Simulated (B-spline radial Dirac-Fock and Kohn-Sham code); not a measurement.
Atomic Rn, M5 (3d5/2) edge at 2892.0 eV. Computed with a B-spline radial atomic code: first Born approximation, a Dirac–Hartree–Slater potential with a Latter tail, continuum alone (no white lines).

Before looking at the plot, say what to expect. Its caption: The generalised oscillator strength of one subshell against momentum transfer, at the energies in the key.

At 200 eV above the edge the optical limit (small q) is 2.95 keV⁻¹; the strength is flat at small q (the dipole region) and has dropped to half near q ≈ 9.3 bohr⁻¹. At 30 eV above the edge the optical limit is 4.20 keV⁻¹.

The result:

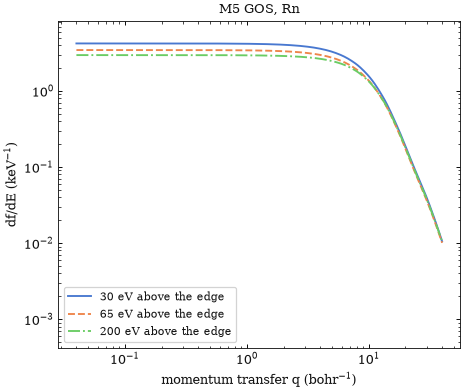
